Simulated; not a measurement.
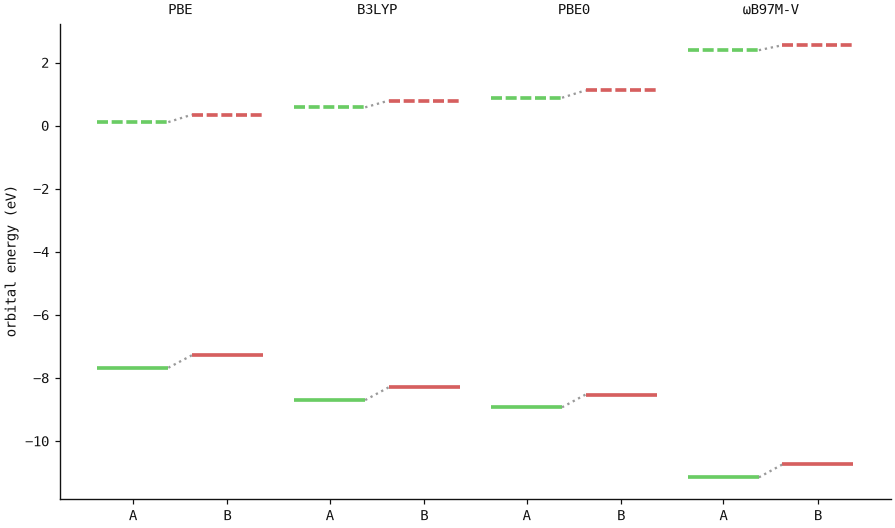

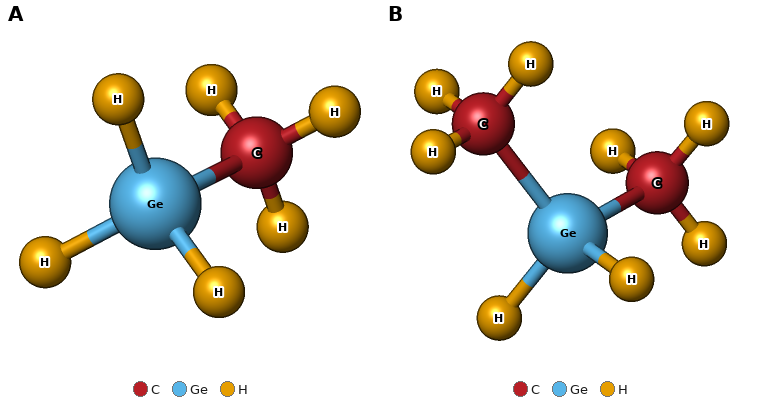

One change: A, CH₆Ge (SMILES [CH3][GeH3]), becomes B, C₂H₈Ge (SMILES [CH3][GeH2][CH3]). H on Ge is replaced by CH₃. HOMO (solid) and LUMO (dashed) computed in def2-TZVPP at PBE0-D4/def2-TZVP geometries, both minima by their frequencies, gas phase. Empty levels above zero depend strongly on the basis.

> What does the change do to HOMO and LUMO?

PBE: the HOMO rises by 0.40 eV, the LUMO rises by 0.24 eV, and the separation goes from 7.79 to 7.63 eV. B3LYP: the HOMO rises by 0.41 eV, the LUMO rises by 0.21 eV, and the separation goes from 9.28 to 9.09 eV. PBE0: the HOMO rises by 0.40 eV, the LUMO rises by 0.23 eV, and the separation goes from 9.81 to 9.64 eV. ωB97M-V: the HOMO rises by 0.41 eV, the LUMO rises by 0.16 eV, and the separation goes from 13.54 to 13.29 eV.

> Do the functionals agree on the effect?

They agree on the direction for both levels; the HOMO shift lies between 0.40 and 0.41 eV and the LUMO shift between 0.16 and 0.24 eV, while the separations themselves differ by up to 5.8 eV between functionals.
